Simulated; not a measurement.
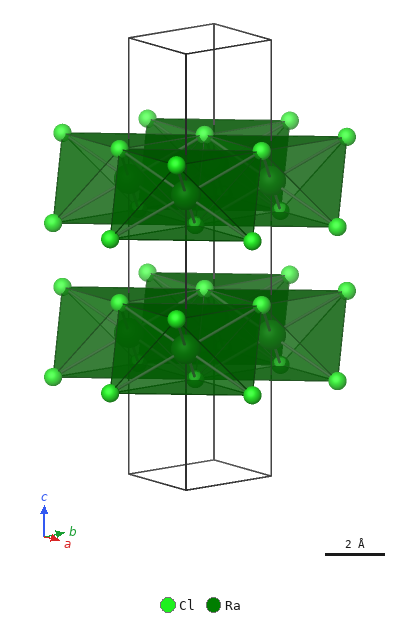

Fig. 1: The structure as given in the input (polyhedral view of the cell of the calculation, with the vacuum cut short, seen slightly off an axis; polyhedra are completed across the faces of the cell).

## Geometry relaxation of RaCl2

RaCl2 (slab, 6 atoms in the cell), computed with DFT PBE+D3(BJ), scalar-relativistic, plane waves, PAW, no spin polarisation.

It belongs to a series of runs on one base structure; here: (0 0 1) slab, atoms relaxed.

**The input**
```yaml
crystal:
  lattice:
    - [4.9187470583, 0.0, 0.0]
    - [-2.4593735292, 4.2597599073, 0.0]
    - [0.0, 0.0, 23.1073165163]
  atoms:
    - { symbol: Cl, position: [0.6666666667, 0.3333333333, 0.3245725221] }
    - { symbol: Ra, position: [0.0, 0.0, 0.3845625066] }
    - { symbol: Cl, position: [0.3333333333, 0.6666666667, 0.4445524911] }
    - { symbol: Cl, position: [0.6666666667, 0.3333333333, 0.5554475089] }
    - { symbol: Ra, position: [0.0, 0.0, 0.6154374934] }
    - { symbol: Cl, position: [0.3333333333, 0.6666666667, 0.6754274779] }
basis:
  ecutwfc: 600
  ecutrho_ratio: 5
kpoints:
  mp_grid: { grid: [6, 6, 1] }
hamiltonian:
  xc: pbe
  dispersion: d3bj
scf:
  occupations: { method: gaussian, width: 0.05 }
output:
  forces: true
  eigenvalues: true
  write_density: true
  write_potential: true
  elf: true
  volumetric_format: npy
relax:
  adjacent_minimum: "off"
  f_tol: 0.02
  max_steps: 60
efield:
  axis: 3
  dipole_correction: true
  ramp_width: 0.04
```

Launched with:
```bash
dft run input.yaml --threads 2 --pin off --max-ram 5632MiB --backend cpu --events-out ev --progress --plain --runs-dir out
```

**What the program printed**
```
Engine: dft, aarch64-unknown-linux-gnu
Pseudopotentials: kind: paw
Pseudopotential: Cl, paw, valence charge 7, recommended cutoff 420 eV (normal), Cl.paw
Pseudopotential: Ra, paw, valence charge 20, recommended cutoff 540 eV (normal), Ra.paw
Functional definition: PBE
  parameter kappa = 0.804
  parameter beta = 0.06672455060314922
  exchange = pbe_x(kappa = kappa, mu = beta*pi^2/3)
  correlation = pbe_c(beta = beta)
Crystal: 6 atoms, lattice volume = 484.160 Å³
Basis set: ecut = 600 eV, 16077 PW (Γ), exchange–correlation on 90×90×432 points (8 copies of the dense FFT grid, shifted against one another)
Bands: 41, of which v1, the nominal top of the filled ones, is band 34 counted from 1 (33 counted from 0)
Symmetry: 6 space group operations
k-points: 7 of 36 (time reversal used)
Non-local potential: Cl, projectors of the file, l = 0: 2, l = 1: 2, l = 2: 2
Non-local potential: Ra, projectors of the file, l = 0: 3, l = 1: 3, l = 2: 3, l = 3: 3
PAW form: soft (Blöchl's): semilocal exchange-correlation on the pseudo side does not see the compensation charge
PAW one-centre angular grid: Cl, 110 points (default); XC on 64 Gauss nodes
PAW one-centre angular grid: Ra, 590 points (default); XC on 64 Gauss nodes
Initial density: superposition of atomic densities (neutral atoms: chi_scale 0, normalization atom)
Initial wavefunctions: pseudopotential atomic-orbital guess
Functional: x = pbe(κ = 0.804, μ = 0.2195149727645171), c = pbe(β = 0.06672455060314922)
SCF iter   1: F=—  HF=-35050.779546 eV  |F-HF|=—  |Δ(HF+E_count)|=         —  Δρ=1.90e-2  dr2=4.09e0  ethr=3.10e-3  p=0.000 e·Å  D=5.23e-14 V/Å  ΔV_dip=-0.00 eV  dr2_dipole=1.47e-8  V_vac-E_F(+/−)=6.59/6.59 eV  ⟨swp⟩=15.4  Hψ=1726  notcnv=0
efield: sawtooth ramp at fractional position 0.9800 (placed from the atoms, in the widest stretch of the axis that holds none; the zero of the levels goes with the place), width 0.0400; the density the first Hamiltonian is built on has a dipole p = 0.000 e·Å; the dipole correction subtracts the counter field D = 5.23e-14 V/Å, which shifts the + side's vacuum level by -0.00 eV against the − side's; the planar-averaged density in the ramp window peaks in size at 9.0e-8 e/Å³
preconditioner: auto → Resta (q_TF=auto, 1.967 Å⁻¹)  ε∞=1.8  [insulator: Δε(μ)=5.813 eV  Ē_g=12.169 eV  σ=0.050 eV  W_gap=1.00  n_scr=68 (ndim 8)  ℏωp=11.2 eV  f_vac=0.517  D(μ)=0.00/eV (n_scr^D=0)  ε∞_Penn≈1.8  vacuum switching on, ρ_ref=1.1e-2 e/Å³]
SCF iter   2: F=—  HF=-35049.612820 eV  |F-HF|=—  |Δ(HF+E_count)|=    1.17e0  Δρ=7.17e-3  dr2=3.64e-1  ethr=3.10e-3  p=0.000 e·Å  D=3.15e-5 V/Å  ΔV_dip=-0.00 eV  dr2_dipole=1.15e-8  V_vac-E_F(+/−)=5.58/5.58 eV  ⟨swp⟩=3.3  Hψ=561  notcnv=0  defer=16
SCF iter   3: F=—  HF=-35049.645709 eV  |F-HF|=—  |Δ(HF+E_count)|=   3.29e-2  Δρ=3.22e-3  dr2=6.38e-2  ethr=5.35e-4  p=-0.000 e·Å  D=-6.03e-6 V/Å  ΔV_dip=0.00 eV  dr2_dipole=1.30e-9  V_vac-E_F(+/−)=5.17/5.17 eV  ⟨swp⟩=4.3  Hψ=488  notcnv=0  defer=16
SCF iter   4: F=—  HF=-35049.675547 eV  |F-HF|=—  |Δ(HF+E_count)|=   2.98e-2  Δρ=4.62e-4  dr2=1.06e-3  ethr=9.38e-5  p=0.000 e·Å  D=2.18e-5 V/Å  ΔV_dip=-0.00 eV  dr2_dipole=8.62e-9  V_vac-E_F(+/−)=4.95/4.95 eV  ⟨swp⟩=3.0  Hψ=418  notcnv=0  defer=16
SCF iter   5: F=—  HF=-35049.676370 eV  |F-HF|=—  |Δ(HF+E_count)|=   8.23e-4  Δρ=1.31e-4  dr2=9.71e-5  ethr=1.56e-6  p=-0.000 e·Å  D=-9.03e-6 V/Å  ΔV_dip=0.00 eV  dr2_dipole=1.65e-9  V_vac-E_F(+/−)=4.94/4.94 eV  ⟨swp⟩=2.0  Hψ=437  notcnv=0  defer=16
iter 6 did not close the SCF: its close was put off until two iterations running show no level that it waits for move by more than its bar (scf_convergence_deferred on its scf_iter line)
SCF iter   6: F=-35049.676448 eV  HF=-35049.676447 eV  |F-HF|=1.09e-6  |Δ(HF+E_count)|=   7.70e-5  Δρ=2.59e-5  dr2=4.23e-6  ethr=1.47e-8  p=0.000 e·Å  D=8.66e-6 V/Å  ΔV_dip=-0.00 eV  dr2_dipole=1.61e-9  V_vac-E_F(+/−)=4.94/4.94 eV  ⟨swp⟩=25.1  Hψ=3483  notcnv=0
iter 7 did not close the SCF: its close was put off until two iterations running show no level that it waits for move by more than its bar (scf_convergence_deferred on its scf_iter line)
SCF iter   7: F=-35049.676449 eV  HF=-35049.676450 eV  |F-HF|=4.90e-7  |Δ(HF+E_count)|=   2.86e-6  Δρ=9.58e-6  dr2=9.42e-7  ethr=6.22e-9  p=-0.000 e·Å  D=-5.42e-6 V/Å  ΔV_dip=0.00 eV  dr2_dipole=6.03e-10  V_vac-E_F(+/−)=4.94/4.94 eV  ⟨swp⟩=12.1  Hψ=2534  notcnv=0
SCF iter   8: F=-35049.676450 eV  HF=-35049.676450 eV  |F-HF|=2.87e-8  |Δ(HF+E_count)|=   1.85e-9  Δρ=2.30e-6  dr2=3.20e-8  ethr=1.39e-9  p=0.000 e·Å  D=6.87e-7 V/Å  ΔV_dip=-0.00 eV  dr2_dipole=1.01e-11  V_vac-E_F(+/−)=4.94/4.94 eV  ⟨swp⟩=10.1  Hψ=2327  notcnv=0
SCF 1 converged in 8 iterations: F = -35049.676450 eV  dr2 = 3.20e-8
  greatest PAW one-centre occupation: 0.994 electrons in one spin orbital (limit 2), on the Ra atom at site 1 (counted from 0), in its partial waves of l = 2
relax step   1: F+E_penalty+E_count = -35049.67644993 eV  Δ(F+E_penalty+E_count) = +0.000e0 eV  max|allowed force component| = 1.385e-2 eV/Å  Δτ_max = 0.0000 Å  (8 SCF iters, dr2 threshold 1.00e-5 eV, accepted)
Initial density: handed on by an earlier stage of this run
Initial wavefunctions: those handed on with the density
iter 1 solved again at ethr=4.69e-11 eV; its pass at ethr=3.10e-3 eV (dr2=3.19e-8 eV) is discarded
SCF iter   1: F=—  HF=-35049.676449 eV  |F-HF|=—  |Δ(HF+E_count)|=         —  Δρ=2.30e-6  dr2=3.20e-8  ethr=4.69e-11  p=0.000 e·Å  D=6.87e-7 V/Å  ΔV_dip=-0.00 eV  dr2_dipole=1.01e-11  V_vac-E_F(+/−)=4.94/4.94 eV  ⟨swp⟩=1.0  Hψ=742  notcnv=0
efield: sawtooth ramp at fractional position 0.9800 (handed on by an earlier solve), width 0.0400; the density the first Hamiltonian is built on has a dipole p = 0.000 e·Å; the dipole correction subtracts the counter field D = 6.87e-7 V/Å, which shifts the + side's vacuum level by -0.00 eV against the − side's; the planar-averaged density in the ramp window peaks in size at 1.2e-7 e/Å³
preconditioner: auto → Resta (q_TF=auto, 1.967 Å⁻¹)  ε∞=1.9  [insulator: Δε(μ)=4.997 eV  Ē_g=11.635 eV  σ=0.050 eV  W_gap=1.00  n_scr=68 (ndim 8)  ℏωp=11.2 eV  f_vac=0.557  D(μ)=0.00/eV (n_scr^D=0)  ε∞_Penn≈1.9  vacuum switching on, ρ_ref=9.8e-3 e/Å³]
SCF iter   2: F=-35049.676450 eV  HF=-35049.676450 eV  |F-HF|=1.45e-8  |Δ(HF+E_count)|=   4.47e-7  Δρ=1.21e-6  dr2=8.06e-9  ethr=4.69e-11  p=-0.000 e·Å  D=-8.13e-8 V/Å  ΔV_dip=0.00 eV  dr2_dipole=1.44e-13  V_vac-E_F(+/−)=4.94/4.94 eV  ⟨swp⟩=9.4  Hψ=1906  notcnv=0
SCF 2 converged in 2 iterations: F = -35049.676450 eV  dr2 = 8.06e-9
relax step   2: F+E_penalty+E_count = -35049.67644994 eV  Δ(F+E_penalty+E_count) = -8.986e-9 eV  max|allowed force component| = 1.388e-2 eV/Å  Δτ_max = 0.0000 Å  (2 SCF iters, accepted)
```

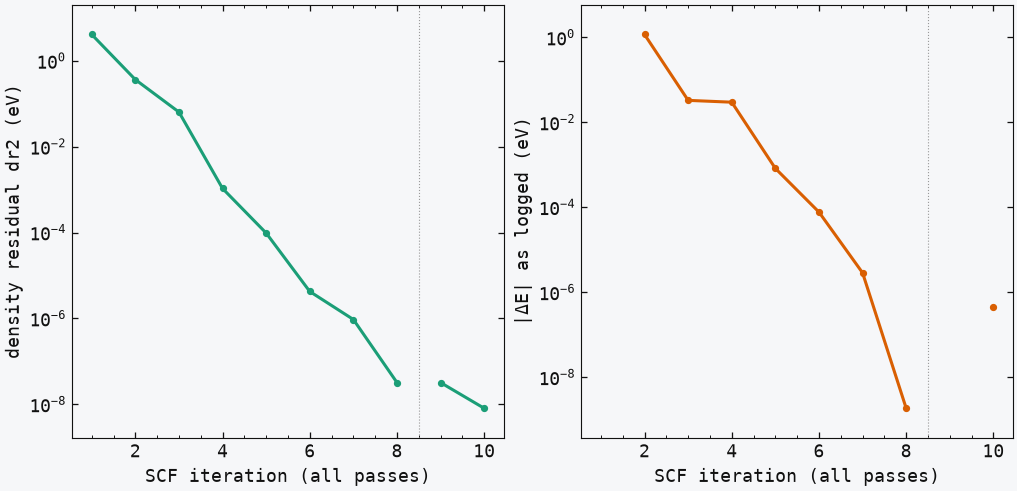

Fig. 2: Convergence of the self-consistent field: density residual dr2 and size of the energy change against the SCF iteration. The dotted lines part the SCF passes of the relaxation: geometry steps, rejected trials and re-solves on a re-selected basis. The passes take 8 and 2 iterations.

```
WARN: The output density's exchange-correlation potential varies sharply where the density is thin. Do not read a vacuum level from v_tot or v_xc, or from such a field of the output density. On a cell that repeats whose density bears no net charge and no dipole along the vacuum's axis use v_es (v_loc + v_h of the components); under efield.dipole_correction with no amplitude use v_es + v_field, which holds any external_charges[].barrier, or the levels of the report's work_function block, which leave it out; under a non-zero efield.amplitude the vacuum is tilted and has no level; on a cell that repeats and bears such a dipole with no correction it is tilted too, and efield.dipole_correction with no amplitude gives each side of its ramp a level where efield: is served; in a cell that repeats whose density bears a net charge (total_charge, or a fill off its count) it is curved and has none; of a slab under crystal.periodic whose density bears no net charge use v_es, which has a level on each side, short of where the two are joined; of another it falls or rises all the way out and has none; of a slab beside external_charges read slab_vacuum_level instead, which it has where they leave it neutral. The grid or the basis barely resolves most such structure, and the values can differ between equally converged runs; as a rule a tighter scf.convergence.dr2_threshold does not remove it. Where the density itself ripples (under the LDA too) a higher basis.ecutwfc lessens it. The files hold the spikes' plane waves up to the density's cutoff. Files: v_tot_of_output_density and the like, and their columns of v_z.tsv (output.write_potential); v_xc_of_output_density and the like, and their columns of v_comp_z.tsv (output.write_potential_components). Measured: with its Gaussian average of σ = 0.25 Å subtracted twice, the exchange-correlation potential is over 0.1 eV at 676 of the grid points where the equally averaged density (valence and model cores) is under 1e-3 e/Å³, and 0.444 eV at the most among them, at an averaged density of 9.2e-4 e/Å³. The input density's (outcome.potential() and, of a run that writes arrays, v_tot and v_xc) is over 0.1 eV, so measured, at 676 points of its own thin density, 0.441 eV at the most. See output.write_potential in the manual, Limitations
SCF converged after 2 iterations
Free energy (F): -35049.676450 eV
Harris-Foulkes:  -35049.676450 eV  (|F-HF|=1.45e-8)
Internal energy: -35049.676450 eV  (E = F + TS)
E sigma→0 (E₀):  -35049.676450 eV
Fermi energy:    -0.153405 eV
Dipole field:    D = 0.000000 V/Å  (p = 0.000001 e·Å, saw-weighted, corrected)
Work function:   Φ+ = 4.9403 eV   Φ− = 4.9404 eV
Levels:          The Fermi level and band energies are counted from a zero that moves with the ramp; work functions are not
--- Per-component energies (eV) ---
  E_band       = -1718.581591
  E_kinetic    = 1296.618948
  E_local      = -33094.219941  (includes V_loc(G=0)·N_el)
  E_nonlocal   = 1084.360352
  E_hartree    = 15353.421735
  E_xc         = -1627.828416
  E_vxc        = -880.754444  (∫ρ·V_xc dr)
  E_paw        = -25493.967634  (= ΣΔE_a)
  E_vpaw       = -831.431976  (= ΣTr[D̂ρ^β])
  E_aug_tail   = 0.000475  (compensation charges beyond the density's cutoff)
  E_efield     = 0.000000  (sawtooth field / dipole correction)
  E_vefield    = 0.000000  (∫n·V_field dr)
  E_ewald      = 7432.821393
  E_disp       = -0.883363  (pairwise vdW)
  E_smearing   = -0.000000  (= −TS)
  E_closure    = 0.000000  (closes the sum)
  Σ components = -35049.676450   (vs F -35049.676450, Δ=0.00e0)
--- Forces (eV/Å), atoms counted from 1 ---
  atom   1  Cl    -0.00000000     0.00000000    -0.01388156
  atom   2  Ra     0.00000000    -0.00000000    -0.00069189
  atom   3  Cl    -0.00000000    -0.00000000     0.00152470
  atom   4  Cl     0.00000000     0.00000000    -0.00152530
  atom   5  Ra    -0.00000000     0.00000000     0.00069255
  atom   6  Cl     0.00000000    -0.00000000     0.01388107
  max |Σ_I F_I| component: 4.43e-7 eV/Å
--- Band table (eV; the first three rows and the last of 7) ---
  k-point 0: bands = ["-63.4656", "-63.4656", "-63.4551", "-63.4551", "-63.4551", "-63.4551", "-63.4294", "-63.4294", "-63.4294", "-63.4294", "-29.4466", "-29.4461", "-15.0792", "-14.9758", "-14.9756", "-14.9012", "-11.1619", "-11.1619", "-11.1583", "-11.1583", "-11.0382", "-11.0240", "-3.8133", "-3.8133", "-3.8028", "-3.7114", "-3.7114", "-3.5591", "-3.0743", "-2.9579", "-2.9579", "-2.8162", "-2.8162", "-2.6966", "2.3445", "3.0983", "3.8893", "3.8893", "4.2067", "4.2067", "4.2671"]
  k-point 1: bands = ["-63.4656", "-63.4656", "-63.4551", "-63.4551", "-63.4551", "-63.4551", "-63.4294", "-63.4294", "-63.4294", "-63.4294", "-29.4439", "-29.4434", "-15.0955", "-15.0084", "-14.9824", "-14.9136", "-11.1900", "-11.1857", "-11.1463", "-11.1356", "-11.0643", "-11.0554", "-3.8083", "-3.7401", "-3.7364", "-3.6131", "-3.5875", "-3.5434", "-3.1382", "-2.9995", "-2.9960", "-2.8355", "-2.8302", "-2.6522", "2.7729", "3.3962", "3.7316", "3.8560", "4.1380", "4.2931", "4.4446"]
  k-point 2: bands = ["-63.4656", "-63.4656", "-63.4551", "-63.4551", "-63.4551", "-63.4551", "-63.4294", "-63.4294", "-63.4294", "-63.4294", "-29.4384", "-29.4379", "-15.1632", "-15.1101", "-14.9493", "-14.9013", "-11.2897", "-11.2617", "-11.2446", "-11.2393", "-10.9458", "-10.9425", "-3.9450", "-3.7283", "-3.5995", "-3.5602", "-3.4228", "-3.2704", "-3.1086", "-3.0439", "-2.9287", "-2.8541", "-2.7317", "-2.7077", "3.1210", "3.6208", "3.8282", "4.1832", "4.5064", "4.5653", "4.7979"]
  k-point 6: bands = ["-63.4656", "-63.4655", "-63.4551", "-63.4551", "-63.4551", "-63.4551", "-63.4294", "-63.4294", "-63.4294", "-63.4294", "-29.4342", "-29.4338", "-15.0678", "-15.0678", "-15.0520", "-15.0520", "-11.3407", "-11.3047", "-11.0993", "-11.0993", "-11.0863", "-11.0863", "-3.8832", "-3.6300", "-3.5016", "-3.5016", "-3.2488", "-3.2488", "-3.0207", "-3.0207", "-3.0048", "-2.8169", "-2.8169", "-2.7690", "3.2952", "4.0096", "4.0096", "4.3002", "4.3420", "4.3420", "5.7816"]
--- Relaxed structure (2 steps of the walk, 2 accepted, 0 SCFs on fresh bases) ---
  F+E_penalty+E_count = -35049.67644994 eV   max|allowed force component| = 1.388e-2 eV/Å
  atoms:
    - { symbol: Cl, position: [0.6666666666666666, 0.33333333333333326, 0.3245725221] }
    - { symbol: Ra, position: [0.0, 0.0, 0.3845625066] }
    - { symbol: Cl, position: [0.3333333333333333, 0.6666666666666665, 0.44455249110000006] }
    - { symbol: Cl, position: [0.6666666666666666, 0.33333333333333326, 0.5554475089000002] }
    - { symbol: Ra, position: [0.0, 0.0, 0.6154374934000001] }
    - { symbol: Cl, position: [0.3333333333333333, 0.6666666666666665, 0.6754274779000001] }
```

**Trajectory as extended XYZ (Å, eV, eV/Å), 2 frames, from step=1 to step=2**
```
6
Lattice="4.9187 0.0000 0.0000 -2.4594 4.2598 0.0000 0.0000 0.0000 23.1073" Properties=species:S:1:pos:R:3:forces:R:3 step=1 energy=-35049.67645
Cl    2.4594    1.4199    7.5000    0.0000   0.0000  -0.0138
Ra    0.0000    0.0000    8.8862    0.0000   0.0000  -0.0007
Cl    0.0000    2.8398   10.2724    0.0000   0.0000   0.0016
Cl    2.4594    1.4199   12.8349    0.0000   0.0000  -0.0016
Ra    0.0000    0.0000   14.2211    0.0000   0.0000   0.0007
Cl    0.0000    2.8398   15.6073    0.0000   0.0000   0.0139
6
Lattice="4.9187 0.0000 0.0000 -2.4594 4.2598 0.0000 0.0000 0.0000 23.1073" Properties=species:S:1:pos:R:3:forces:R:3 step=2 energy=-35049.67645
Cl    2.4594    1.4199    7.5000    0.0000   0.0000  -0.0139
Ra    0.0000    0.0000    8.8862    0.0000   0.0000  -0.0007
Cl    0.0000    2.8398   10.2724    0.0000   0.0000   0.0015
Cl    2.4594    1.4199   12.8349    0.0000   0.0000  -0.0015
Ra    0.0000    0.0000   14.2211    0.0000   0.0000   0.0007
Cl    0.0000    2.8398   15.6073    0.0000   0.0000   0.0139
```

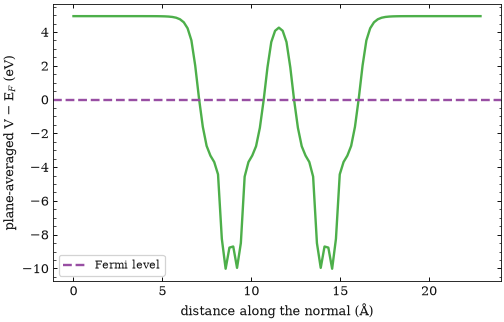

Fig. 3: Plane average of the electrostatic potential energy of an electron across the cell, from the Fermi level. The vacuum level lies 4.94 eV above the Fermi level.

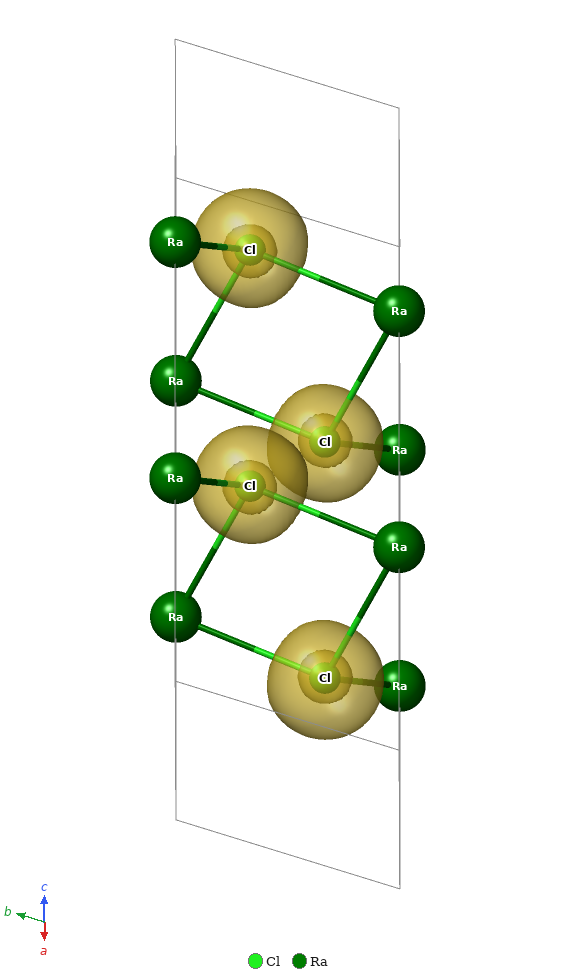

Fig. 4: Isosurface of the ELF at 0.8 (yellow), seen at an oblique angle. Only the valence region is drawn (cores and ρ < 0.01 e/Å³ removed). Sticks mark near contacts. Counts are for one cell; the picture repeats the cell along the surface. The fields are those of the smooth PAW valence density.

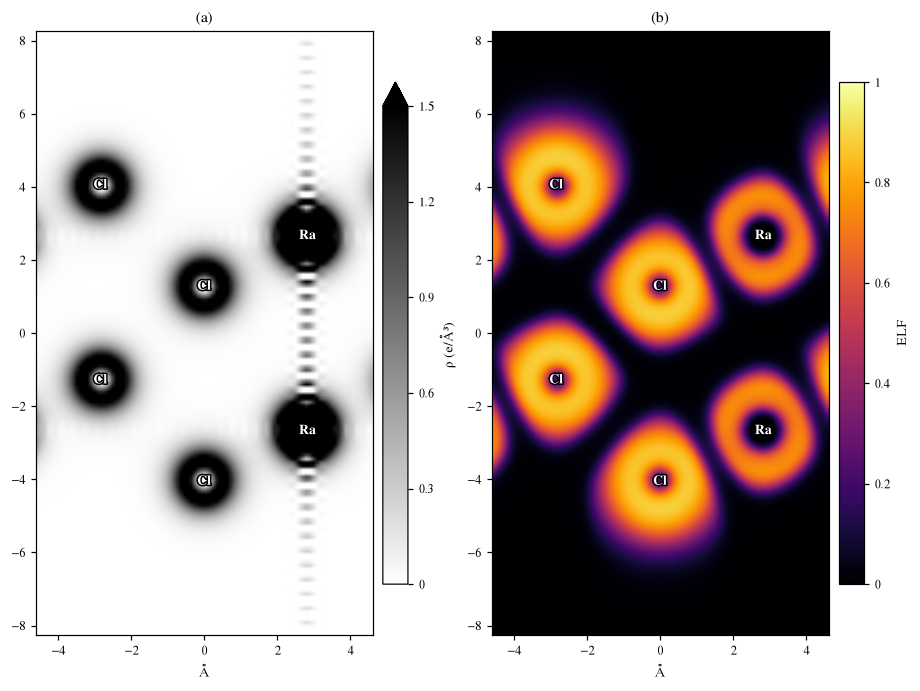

Fig. 5: (a) valence electron density; (b) ELF on the (110) plane of the calculation cell, a cut from vacuum to vacuum. The plane passes through Cl and Ra nuclei. Ra–Cl (3.16 Å): ρ at the midpoint is about 0.16 e/Å³; the ELF is about 0.10 at the midpoint, which marks a largely ionic contact. The density dies away to nearly zero in the vacuum. The strong features right at Ra lie inside the PAW spheres (semicore, d or f shells) and say nothing about bonding.

**Summary**

```tsv
quantity	value
outcome	converged
electrons treated	68
free energy	−35049.6764 eV
vacuum level above the Fermi level, top face	4.94 eV
vacuum level above the Fermi level, bottom face	4.94 eV
Fermi energy	−0.153 eV
gap on the k-point mesh	5.00 eV
final volume	484.16 Å³
vacuum level above the Fermi level (upper face)	4.94 eV
largest force (length of the vector) at the end	0.014 eV/Å
hardware	2 threads of Arm Neoverse V2, 24 GiB of memory available, shared host
wall time	27 s (CPU time 53 s)
peak memory	1.6 GiB
```

The program warns: the exchange-correlation potential is rough where the density is thin. Spin–orbit coupling is left out, which matters for Ra.
